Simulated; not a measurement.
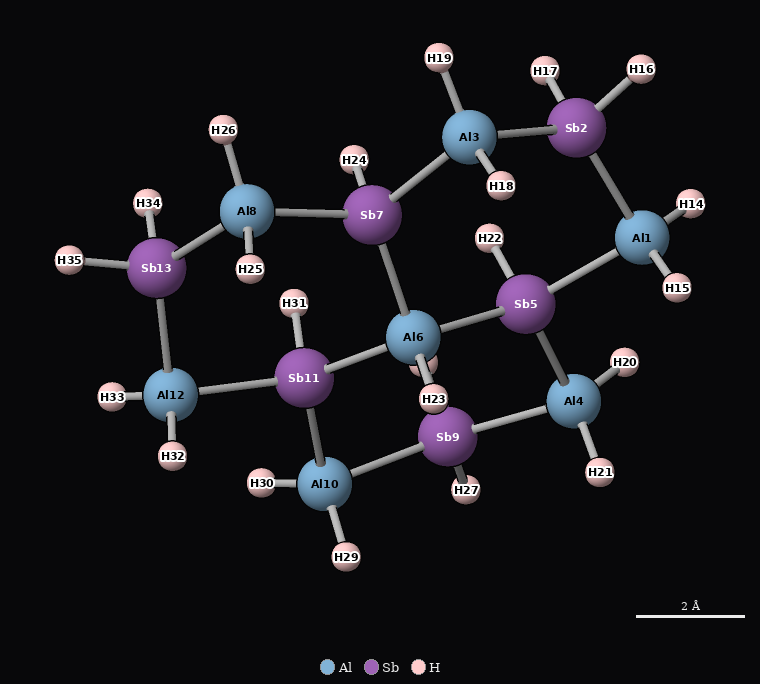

Figure 1. The input geometry of the first run (ball-and-stick view, seen at a tilt; atoms are numbered from 1 in the order of the input). Sticks mark near contacts. Bond lengths as drawn: Al–H 1.60 to 1.61 Å, Al–Sb 2.70 to 2.72 Å and H–Sb 1.72 to 1.73 Å.

# Al$_{7}$Sb$_{6}$H$_{22}$: a changed input and its effect

System: Al$_{7}$Sb$_{6}$H$_{22}$ (Al7Sb6 wurtzite other disc), charge −1, multiplicity 3.
Method of the first run: UKS PBE0-D4/def2-TZVP.

The geometry comes from this level: PBE-D4/def2-SVP. Text and figures count atoms from 1; the logs count them from 0 in places.

## The input, the first run
```yaml
crystal:
  periodic: [false, false, false]
  atoms:
    - {symbol: Al, position_ang: [-2.184800, -4.078749, -0.405238]}
    - {symbol: Sb, position_ang: [-4.119459, -2.375513, 0.474132]}
    - {symbol: Al, position_ang: [-4.624716, 0.154806, -0.396673]}
    - {symbol: Al, position_ang: [2.178746, -4.081327, -0.407373]}
    - {symbol: Sb, position_ang: [-0.002202, -2.508495, -0.090820]}
    - {symbol: Al, position_ang: [-0.001193, 0.000577, -1.082290]}
    - {symbol: Sb, position_ang: [-2.171067, 1.255519, -0.084056]}
    - {symbol: Al, position_ang: [-2.440692, 3.931516, -0.395298]}
    - {symbol: Sb, position_ang: [4.116117, -2.382381, 0.471844]}
    - {symbol: Al, position_ang: [4.624518, 0.147727, -0.398401]}
    - {symbol: Sb, position_ang: [2.172794, 1.252612, -0.089082]}
    - {symbol: Al, position_ang: [2.446033, 3.927611, -0.404327]}
    - {symbol: Sb, position_ang: [0.004834, 4.755820, 0.473427]}
    - {symbol: H, position_ang: [-2.117883, -5.329898, 0.605615]}
    - {symbol: H, position_ang: [-2.466112, -4.290667, -1.975227]}
    - {symbol: H, position_ang: [-5.610144, -3.234535, 0.590071]}
    - {symbol: H, position_ang: [-3.893543, -2.247404, 2.172573]}
    - {symbol: H, position_ang: [-4.950181, 0.021234, -1.966978]}
    - {symbol: H, position_ang: [-5.672797, 0.838123, 0.616033]}
    - {symbol: H, position_ang: [2.110496, -5.334236, 0.601005]}
    - {symbol: H, position_ang: [2.458054, -4.290608, -1.978293]}
    - {symbol: H, position_ang: [-0.001205, -2.214067, 1.604264]}
    - {symbol: H, position_ang: [-0.003320, 0.001267, -2.686037]}
    - {symbol: H, position_ang: [-1.913512, 1.103510, 1.610151]}
    - {symbol: H, position_ang: [-2.491276, 4.281357, -1.965224]}
    - {symbol: H, position_ang: [-3.552705, 4.498194, 0.620715]}
    - {symbol: H, position_ang: [5.605904, -3.244045, 0.587378]}
    - {symbol: H, position_ang: [3.889838, -2.254546, 2.170408]}
    - {symbol: H, position_ang: [4.952251, 0.013648, -1.968150]}
    - {symbol: H, position_ang: [5.672005, 0.829584, 0.615978]}
    - {symbol: H, position_ang: [1.916071, 1.107048, 1.605884]}
    - {symbol: H, position_ang: [2.489733, 4.276287, -1.974665]}
    - {symbol: H, position_ang: [3.564226, 4.493535, 0.605890]}
    - {symbol: H, position_ang: [0.010134, 4.498213, 2.172787]}
    - {symbol: H, position_ang: [0.005852, 6.477082, 0.589678]}
basis:
  gaussian: {orbitals: def2-TZVP, fitting: {mean_field: def2-universal-jkfit}}
total_charge: -1
magnetization: {spin_polarized: true, initial_magnetization: 2}
hamiltonian: {xc: pbe0, dispersion: d4}
scf: {omitted_lower_state_checks: [starts]}
output: {orbitals: {seedname: orbitals}}
```

Command:
```bash
dft run in.yaml --threads 2 --pin off --events-out ev --progress --plain --max-ram 22528MiB --backend cuda --devices 0, --max-vram 18GiB
```

Hardware: 2 CPU threads, shared host.

## Output (the first run)
```
Functional definition: PBE0
  parameter a = 0.25
  parameter kappa = 0.804
  parameter beta = 0.06672455060314922
  exchange = (1 - a)*pbe_x(kappa = kappa, mu = beta*pi^2/3) + a*exact_x
  correlation = pbe_c(beta = beta)
these checks for a lower state are left out or cut short: starts
2600 factors; integrals over basis functions are off by at most 6.9e-1 eV
mean field evaluation 1: about -85743.9194 eV, gradient 2.3e1 eV
mean field evaluation 2: about -85742.9006 eV, gradient 2.7e1 eV
mean field evaluation 4: about -85747.4458 eV, gradient 2.8e0 eV
mean field evaluation 8: about -85747.4939 eV, gradient 3.6e-1 eV
mean field evaluation 16: about -85747.4953 eV, gradient 1.7e-2 eV
mean field evaluation 32: about -85747.5635 eV, gradient 3.6e-4 eV
mean field -85747.56350804 eV, -3151.1648371344 hartree, gradient 5.1e-6 eV, S^2 2.007152; 0 other end points of the search recorded, 0 dependent functions left out
reference -85747.56360345 eV, -3151.1648406406 hartree; 127, 125 occupied and 564, 566 virtual orbitals, 2600 factors
Total energy: -85749.25190879 eV, -3151.2268847174 hartree
Checks for a lower state left out: starts
```

The input of the second run differs as follows (lines with − go, lines with + come):
```diff
-total_charge: -1
-magnetization: {spin_polarized: true, initial_magnetization: 2}
+magnetization: {spin_polarized: true, initial_magnetization: 1}
```

What does this change do to the results?

The two differ by one electron: at this geometry, removing it changes the energy by 1.24 eV. The HOMO goes from −0.31 to −7.08 eV. The LUMO goes from −3.21 to −6.28 eV. Where the LUMO lies below the HOMO, the two belong to different spins, or the levels aren't filled from the bottom.

## Output (the second run)
```
Functional definition: PBE0
  parameter a = 0.25
  parameter kappa = 0.804
  parameter beta = 0.06672455060314922
  exchange = (1 - a)*pbe_x(kappa = kappa, mu = beta*pi^2/3) + a*exact_x
  correlation = pbe_c(beta = beta)
these checks for a lower state are left out or cut short: starts
2600 factors; integrals over basis functions are off by at most 6.9e-1 eV
mean field evaluation 1: about -85743.6506 eV, gradient 1.9e1 eV
mean field evaluation 2: about -85744.7271 eV, gradient 1.6e1 eV
mean field evaluation 4: about -85746.3623 eV, gradient 1.6e0 eV
mean field evaluation 8: about -85746.3781 eV, gradient 1.2e-1 eV
mean field evaluation 16: about -85746.3783 eV, gradient 8.8e-4 eV
mean field evaluation 32: about -85746.3783 eV, gradient 1.6e-5 eV
mean field -85746.37829238 eV, -3151.1212812621 hartree, gradient 5.8e-6 eV, S^2 0.755368; 0 other end points of the search recorded, 0 dependent functions left out
reference -85746.37838808 eV, -3151.1212847793 hartree; 126, 125 occupied and 565, 566 virtual orbitals, 2600 factors
Total energy: -85748.00975314 eV, -3151.1812363393 hartree
Checks for a lower state left out: starts
```

## The two runs side by side

| quantity | the first run | the second run |
| --- | --- | --- |
| outcome | converged | converged |
| total energy (hartree) | −3151.226885 | −3151.181236 |
| HOMO (eV) | −0.31 | −7.08 |
| LUMO (eV) | −3.21 | −6.28 |
| ⟨S²⟩ | 2.007 | 0.755 |
| basis functions | 691 | 691 |
| wall time (shared host) | 32 s | 17 s |

Hardware for the timed runs behind this: one NVIDIA H100 GPU, with 2 threads of AMD EPYC 7R13. The machines and some GPUs were shared, and the program was a development build.
